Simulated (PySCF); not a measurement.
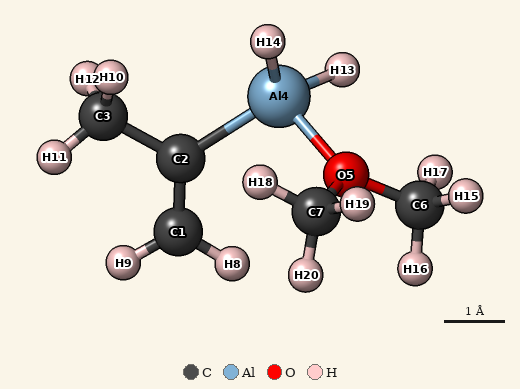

*The input geometry (ball-and-stick view, seen at a tilt; atoms are numbered from 1 in the order of the input). Sticks mark near contacts.*

# C$_{5}$H$_{13}$AlO: excited-state calculation

- system: C$_{5}$H$_{13}$AlO
- method: TDA BP86/def2-SVPD, vertical, gas phase, core orbitals frozen in the response (PySCF 2.14.0)

The run did not end well. The geometry comes from this level: GFN2-xTB.

### The input
```
{"job": {"kind": "uv", "xc": "BP86", "basis": "def2-SVPD", "nstates": 3, "ntriplets": 2, "tda": true, "scf": {"diis": false, "max_cycle": 77}}, "charge": 0, "multiplicity": 1}
C      1.257245     0.487879    -1.848883
C      1.549832     0.150962    -0.591105
C      2.817715     0.690887     0.030606
Al     0.443138    -1.004664     0.635434
O     -1.337489    -0.439964     0.273735
C     -2.415354    -1.141613    -0.302629
C     -1.616266     0.911767     0.555845
H      0.370354     0.108821    -2.340800
H      1.885032     1.130429    -2.458401
H      2.668809     0.833244     1.103825
H      3.138070     1.632432    -0.416416
H      3.620659    -0.037487    -0.090034
H      0.147665    -2.518099     0.334738
H      0.517656    -0.571210     2.147464
H     -3.270712    -1.165846     0.379001
H     -2.715561    -0.682909    -1.249198
H     -2.057832    -2.154512    -0.480864
H     -0.709132     1.322710     1.000001
H     -2.444789     0.997368     1.264500
H     -1.854189     1.460484    -0.359552
```

The first line tells a small driver script what to run in PySCF; the rest is the geometry in Å.

Launched with:
```bash
OMP_NUM_THREADS=1 python <driver script> task.json out
```

### What the program printed
```
final grid: 148976 points
cycle   1  E = -515.5913351613  dE =  3.179e-01  |g| = 6.749e-01  |ddm| = 7.053e+00
cycle   2  E = -515.3865131402  dE =  2.048e-01  |g| = 1.145e+00  |ddm| = 3.569e+00
cycle   3  E = -514.7327208965  dE =  6.538e-01  |g| = 2.056e+00  |ddm| = 4.444e+00
cycle   4  E = -508.0615713242  dE =  6.671e+00  |g| = 4.777e+00  |ddm| = 1.458e+02
cycle   5  E = -471.1906276680  dE =  3.687e+01  |g| = 1.078e+01  |ddm| = 1.760e+02
cycle   6  E = -383.6419388880  dE =  8.755e+01  |g| = 1.315e+01  |ddm| = 1.865e+02
cycle   7  E = -277.9333508045  dE =  1.057e+02  |g| = 1.727e+01  |ddm| = 4.248e+02
cycle   8  E = -71.9245864168  dE =  2.060e+02  |g| = 2.347e+01  |ddm| = 4.653e+02
cycle   9  E = -110.7994894080  dE = -3.887e+01  |g| = 1.825e+01  |ddm| = 5.425e+02
cycle  10  E = -5.1839502858  dE =  1.056e+02  |g| = 2.153e+01  |ddm| = 5.543e+02
[... 57 cycles left out ...]
cycle  68  E = -5.1622332398  dE =  1.080e+02  |g| = 2.147e+01  |ddm| = 5.484e+02
cycle  69  E = -113.1597774138  dE = -1.080e+02  |g| = 1.786e+01  |ddm| = 5.484e+02
cycle  70  E = -5.1622332398  dE =  1.080e+02  |g| = 2.147e+01  |ddm| = 5.484e+02
cycle  71  E = -113.1597774137  dE = -1.080e+02  |g| = 1.786e+01  |ddm| = 5.484e+02
cycle  72  E = -5.1622332398  dE =  1.080e+02  |g| = 2.147e+01  |ddm| = 5.484e+02
cycle  73  E = -113.1597774138  dE = -1.080e+02  |g| = 1.786e+01  |ddm| = 5.484e+02
cycle  74  E = -5.1622332398  dE =  1.080e+02  |g| = 2.147e+01  |ddm| = 5.484e+02
cycle  75  E = -113.1597774137  dE = -1.080e+02  |g| = 1.786e+01  |ddm| = 5.484e+02
cycle  76  E = -5.1622332398  dE =  1.080e+02  |g| = 2.147e+01  |ddm| = 5.484e+02
cycle  77  E = -113.1597774138  dE = -1.080e+02  |g| = 1.786e+01  |ddm| = 5.484e+02
SCF not converged, last energy = -113.1597774138
```

### Outcome

```json
{"quantity": "outcome", "value": "not converged"}
{"quantity": "total energy", "value": "−113.159777 hartree"}
{"quantity": "HOMO", "value": "−129.59 eV"}
{"quantity": "LUMO", "value": "−127.66 eV"}
{"quantity": "dipole moment", "value": "552.95 D"}
{"quantity": "hardware", "value": "1 CPU thread, shared host"}
{"quantity": "wall time", "value": "5.6 min"}
{"quantity": "peak memory", "value": "0.86 GiB"}
```

### What went wrong

Some settings of this run were drawn to be unusual or wrong. The run did not converge. At least one of its steps failed, so the values that rest on that step are not results.

Hardware used: one thread of Intel Xeon Platinum 8259CL. The machine was shared with other jobs.
